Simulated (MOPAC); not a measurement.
# GaSnH3BrF (SMILES [F][Ga]([Br])[SnH3]) at 4 levels

Wanted: a comparison of 4 runs (AM1, PM3, PM6, PM7) of GaSnH3BrF. 

Program for the calculation: MOPAC 23.2.5.

### 1 The molecule

GaSnH3BrF has 7 atoms, charge 0, and is taken as a singlet. SMILES: `[F][Ga]([Br])[SnH3]`. The shape comes from GFN2-xTB, which is rough for such elements, and wasn't checked as a minimum.

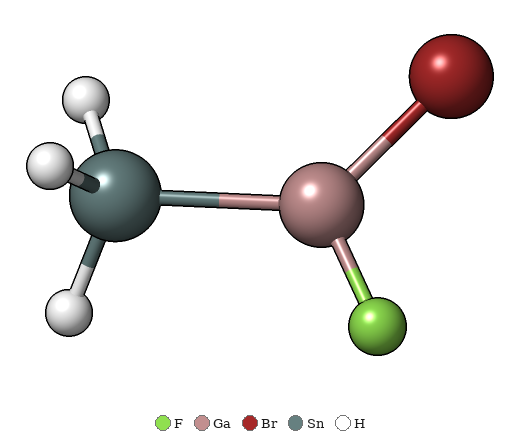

Viewed from a chosen angle; fluorine green, gallium pink, bromine red, tin teal, hydrogen white.

### 2 Energy and forces at AM1 (run 1)

File calc.mop:

```
AM1 DISP GRADIENTS BONDS 1SCF AUX(PRECISION=6) THREADS=1
gradient of BrFGaH3Sn

F 1.307420 1 -0.555970 1 2.364100 1
Ga 0.686140 1 -0.970540 1 0.758570 1
Br 1.153880 1 -3.155400 1 0.221450 1
Sn -0.570080 1 0.860520 1 -0.599080 1
H -1.605830 1 0.154500 1 -1.713050 1
H -1.474980 1 1.836430 1 0.416990 1
H 0.503450 1 1.830450 1 -1.448980 1
```

Run with:

```
mopac calc.mop
```

calc.out:

```text
MOPAC v23.2.5
AM1 CALCULATION RESULTS
[...]
           Empirical Formula: H3 F Ga Br Sn  =     7 atoms
      MOLECULAR POINT GROUP   :   C1
[...]
     SCF FIELD WAS ACHIEVED
[...]
                              SUM =        -29.36796 KCAL/MOL = FINAL HEAT OF FORMATION
          TOTAL ENERGY            =      -1005.04270 EV
          ELECTRONIC ENERGY       =      -1958.80636 EV
          CORE-CORE REPULSION     =        953.76366 EV
          COSMO AREA              =        151.43 SQUARE ANGSTROMS
          COSMO VOLUME            =        144.95 CUBIC ANGSTROMS
          GRADIENT NORM           =        134.94837          =       51.00569 PER ATOM
          IONIZATION POTENTIAL    =         11.991948 EV
          HOMO LUMO ENERGIES (EV) =        -11.992 -4.172
          NO. OF FILLED LEVELS    =         12
          MOLECULAR WEIGHT        =        290.3511         POINT GROUP:  C1
[...]
                             CARTESIAN COORDINATES
   1    F        1.307420000    -0.555970000     2.364100000
   2   Ga        0.686140000    -0.970540000     0.758570000
   3   Br        1.153880000    -3.155400000     0.221450000
   4   Sn       -0.570080000     0.860520000    -0.599080000
   5    H       -1.605830000     0.154500000    -1.713050000
   6    H       -1.474980000     1.836430000     0.416990000
   7    H        0.503450000     1.830450000    -1.448980000
           Empirical Formula: H3 F Ga Br Sn  =     7 atoms
      MOLECULAR POINT GROUP   :   C1
[...]
              NET ATOMIC CHARGES AND DIPOLE CONTRIBUTIONS
  ATOM NO.   TYPE          CHARGE      No. of ELECS.   s-Pop       p-Pop
    1          F          -0.263840        7.2638     1.89163     5.37222
    2         Ga           0.917075        2.0829     0.21341     1.86951
    3         Br          -0.009394        7.0094     1.95546     5.05393
    4         Sn          -2.123808        6.1238     1.85129     4.27252
    5          H           0.477159        0.5228     0.52284
    6          H           0.502821        0.4972     0.49718
    7          H           0.499987        0.5000     0.50001
 DIPOLE           X         Y         Z       TOTAL
 POINT-CHG.     1.095    -3.021     0.048     3.214
 HYBRID        -0.581     1.132    -0.415     1.339
 SUM            0.514    -1.889    -0.367     1.992
[...]
 * JOB ENDED NORMALLY *
[...]
```

Wall time 0.04 s (1 thread of Arm Neoverse N1, shared host).

### 3 Energy and forces at PM3 (run 2)

File job.mop:

```
DISP BONDS GRADIENTS 1SCF PM3 AUX(PRECISION=6) T=10M THREADS=1
BrFGaH3Sn gradient

F      1.307420 +1    -0.555970 +1     2.364100 +1
Ga     0.686140 +1    -0.970540 +1     0.758570 +1
Br     1.153880 +1    -3.155400 +1     0.221450 +1
Sn    -0.570080 +1     0.860520 +1    -0.599080 +1
H     -1.605830 +1     0.154500 +1    -1.713050 +1
H     -1.474980 +1     1.836430 +1     0.416990 +1
H      0.503450 +1     1.830450 +1    -1.448980 +1
```

Run with:

```
mopac job.mop
```

job.out:

```text
MOPAC v23.2.5
PM3 CALCULATION RESULTS
[...]
           Empirical Formula: H3 F Ga Br Sn  =     7 atoms
      MOLECULAR POINT GROUP   :   C1
[...]
     SCF FIELD WAS ACHIEVED
[...]
                              SUM =        -44.47435 KCAL/MOL = FINAL HEAT OF FORMATION
          TOTAL ENERGY            =       -982.14510 EV
          ELECTRONIC ENERGY       =      -1929.30382 EV
          CORE-CORE REPULSION     =        947.15872 EV
          COSMO AREA              =        151.43 SQUARE ANGSTROMS
          COSMO VOLUME            =        144.95 CUBIC ANGSTROMS
          GRADIENT NORM           =         67.45514          =       25.49565 PER ATOM
          IONIZATION POTENTIAL    =         11.660197 EV
          HOMO LUMO ENERGIES (EV) =        -11.660 -4.434
          NO. OF FILLED LEVELS    =         12
          MOLECULAR WEIGHT        =        290.3511         POINT GROUP:  C1
[...]
                             CARTESIAN COORDINATES
   1    F        1.307420000    -0.555970000     2.364100000
   2   Ga        0.686140000    -0.970540000     0.758570000
   3   Br        1.153880000    -3.155400000     0.221450000
   4   Sn       -0.570080000     0.860520000    -0.599080000
   5    H       -1.605830000     0.154500000    -1.713050000
   6    H       -1.474980000     1.836430000     0.416990000
   7    H        0.503450000     1.830450000    -1.448980000
           Empirical Formula: H3 F Ga Br Sn  =     7 atoms
      MOLECULAR POINT GROUP   :   C1
[...]
              NET ATOMIC CHARGES AND DIPOLE CONTRIBUTIONS
  ATOM NO.   TYPE          CHARGE      No. of ELECS.   s-Pop       p-Pop
    1          F          -0.390418        7.3904     1.63629     5.75412
    2         Ga           0.891280        2.1087     1.22458     0.88414
    3         Br          -0.493069        7.4931     1.73306     5.76001
    4         Sn          -0.320489        4.3205     1.10175     3.21874
    5          H           0.102531        0.8975     0.89747
    6          H           0.106079        0.8939     0.89392
    7          H           0.104086        0.8959     0.89591
 DIPOLE           X         Y         Z       TOTAL
 POINT-CHG.    -2.660     4.963    -2.144     6.025
 HYBRID         0.209    -0.233     0.241     0.395
 SUM           -2.451     4.730    -1.902     5.657
[...]
 * JOB ENDED NORMALLY *
[...]
```

Run time: 0.04 s. Hardware: 1 thread of Arm Neoverse N1, shared host.

Run 3 isn't shown in full; the table further down has it.

### 4 Energy and forces at PM7 (run 4)

File job.mop:

```
PM7 1SCF DISP GRADIENTS BONDS AUX(PRECISION=9) THREADS=1
BrFGaH3Sn, PM7

F 1.307420 1 -0.555970 1 2.364100 1
Ga 0.686140 1 -0.970540 1 0.758570 1
Br 1.153880 1 -3.155400 1 0.221450 1
Sn -0.570080 1 0.860520 1 -0.599080 1
H -1.605830 1 0.154500 1 -1.713050 1
H -1.474980 1 1.836430 1 0.416990 1
H 0.503450 1 1.830450 1 -1.448980 1
```

Run with:

```
mopac job.mop
```

job.out:

```text
MOPAC v23.2.5
PM7 CALCULATION RESULTS
[...]
           Empirical Formula: H3 F Ga Br Sn  =     7 atoms
      MOLECULAR POINT GROUP   :   C1
[...]
     SCF FIELD WAS ACHIEVED
[...]
                              SUM =          3.95086 KCAL/MOL = FINAL HEAT OF FORMATION
          TOTAL ENERGY            =       -876.03205 EV
          ELECTRONIC ENERGY       =      -1819.37561 EV
          CORE-CORE REPULSION     =        943.34356 EV
          COSMO AREA              =        151.43 SQUARE ANGSTROMS
          COSMO VOLUME            =        144.95 CUBIC ANGSTROMS
          GRADIENT NORM           =        248.15807          =       93.79494 PER ATOM
          IONIZATION POTENTIAL    =         10.008308 EV
          HOMO LUMO ENERGIES (EV) =        -10.008  0.201
          NO. OF FILLED LEVELS    =         12
          MOLECULAR WEIGHT        =        290.3511         POINT GROUP:  C1
[...]
                             CARTESIAN COORDINATES
   1    F        1.307420000    -0.555970000     2.364100000
   2   Ga        0.686140000    -0.970540000     0.758570000
   3   Br        1.153880000    -3.155400000     0.221450000
   4   Sn       -0.570080000     0.860520000    -0.599080000
   5    H       -1.605830000     0.154500000    -1.713050000
   6    H       -1.474980000     1.836430000     0.416990000
   7    H        0.503450000     1.830450000    -1.448980000
           Empirical Formula: H3 F Ga Br Sn  =     7 atoms
      MOLECULAR POINT GROUP   :   C1
[...]
              NET ATOMIC CHARGES AND DIPOLE CONTRIBUTIONS
  ATOM NO.   TYPE          CHARGE      No. of ELECS.   s-Pop       p-Pop       d-Pop
    1          F          -0.522721        7.5227     1.96375     5.55897
    2         Ga           0.392727        2.6073     1.34968     1.25759
    3         Br          -0.338896        7.3389     1.94362     5.39376     0.00152
    4         Sn           0.982967        3.0170     0.83343     2.18360
    5          H          -0.172836        1.1728     1.17284
    6          H          -0.169689        1.1697     1.16969
    7          H          -0.171552        1.1716     1.17155
 DIPOLE           X         Y         Z       TOTAL
 POINT-CHG.    -4.438     5.631    -5.417     8.986
 HYBRID         1.565    -1.739     2.033     3.099
 SUM           -2.873     3.892    -3.384     5.904
[...]
 * JOB ENDED NORMALLY *
[...]
```

Wall time 0.37 s (1 thread of Arm Neoverse N1, shared host).

### 5 All runs side by side

| run | level | heat of formation (kcal/mol) | dipole moment (D) | HOMO energy (eV) | LUMO energy (eV) | wall time |
| --- | --- | --- | --- | --- | --- | --- |
| 1 | AM1 | -29.37 | 1.99 | -11.99 | -4.17 | 0.04 s |
| 2 | PM3 | -44.47 | 5.66 | -11.66 | -4.43 | 0.04 s |
| 3 | PM6 | -78.10 | 4.69 | -10.53 | -1.31 | 0.04 s |
| 4 | PM7 | 3.95 | 5.90 | -10.01 | 0.20 | 0.37 s |

### 6 Outcome

| quantity | value |
| --- | --- |
| run 4: total energy | -32.19358 Eh |
| run 4: dipole moment | 5.90 D |
| run 4: HOMO energy | -10.01 eV |
| run 4: LUMO energy | 0.20 eV |
| run 4: HOMO–LUMO gap | 10.21 eV |
| run 4: dispersion energy | -0.91 kJ/mol |
| run 4: heat of formation at this unrelaxed shape | 4.0 kcal/mol |
| run 4: largest force on an atom | 7.782 eV/Å |

In words: The dipole moment runs from 1.99 D (AM1) to 5.90 D (PM7). The HOMO–LUMO gap runs from 7.23 eV (PM3) to 10.21 eV (PM7). All runs together took 0.49 s, the longest 0.37 s.
